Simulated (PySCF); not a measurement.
**BH (charge +1, doublet): density, localisation and related maps**

```xyz
2

B     0.0000    0.0000   -0.1014
H     0.0000    0.0000    1.1076
```

Level of theory: PySCF, PBE0/def2-TZVPPD, non-relativistic Hamiltonian with scalar-relativistic core potentials where named, at a bond length of 1.209 Å.

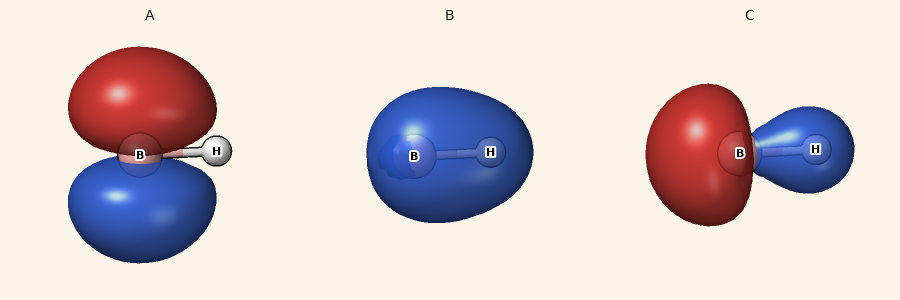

Figure 1. Three frontier α-spin orbitals, each drawn at the value that holds 80 % of its norm (blue and red are the two phases), in no order; of a degenerate pair one member is drawn.

Question: Name the orbitals and rank them from lowest to highest energy.

Answer: Orbital B: σ, occupied in this spin, −23.30 eV; shared between the atoms (B 65 %, H 35 %).
Orbital C: σ, occupied in this spin, −18.05 eV; mainly on B (85 %).
Orbital A: π, empty in this spin, −11.66 eV; mainly on B (95 %).

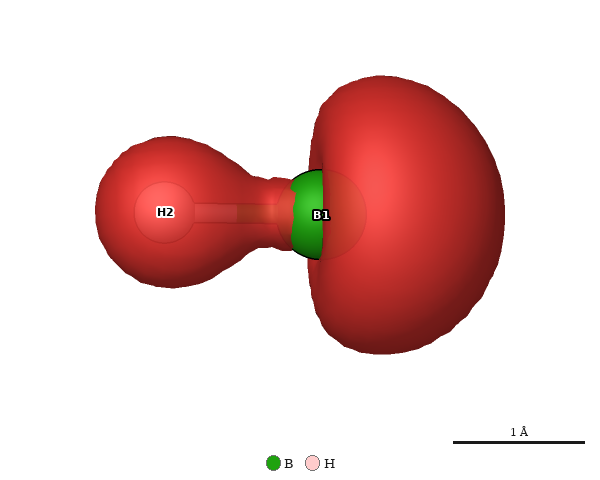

Figure 2. Isosurfaces of the spin density (α minus β) at +0.05 (red) and −0.05 e/Å³ (blue), seen from one side.

Question: Which atoms carry the spin?

Answer: The unpaired spin (1 electron) lies mostly on B1 (about 0.9) and H2 (about 0.1), in electrons by Hirshfeld's partition. Only one sign reaches the isovalue.

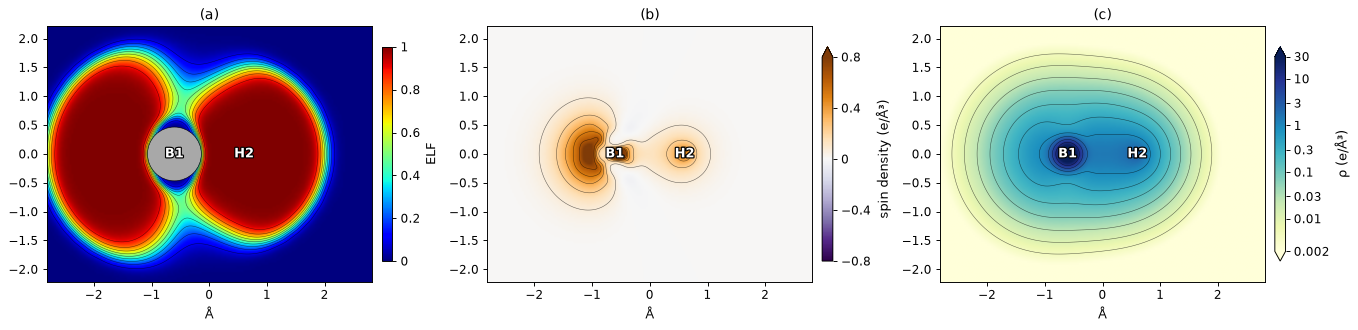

Figure 3. (a) ELF; (b) spin density; (c) total electron density on a plane that holds the molecular axis. Grey discs cover the atomic cores in the ELF map.

Question: What does the map show?

Answer: Atoms in the plane: B and H.
B–H (1.21 Å): ρ is about 1.4 e/Å³ halfway; the ELF peaks at about 1 between the atoms (a covalent bond by its length).
The ELF also peaks beside B1, away from the bonds: non-bonding electrons, paired or unpaired.
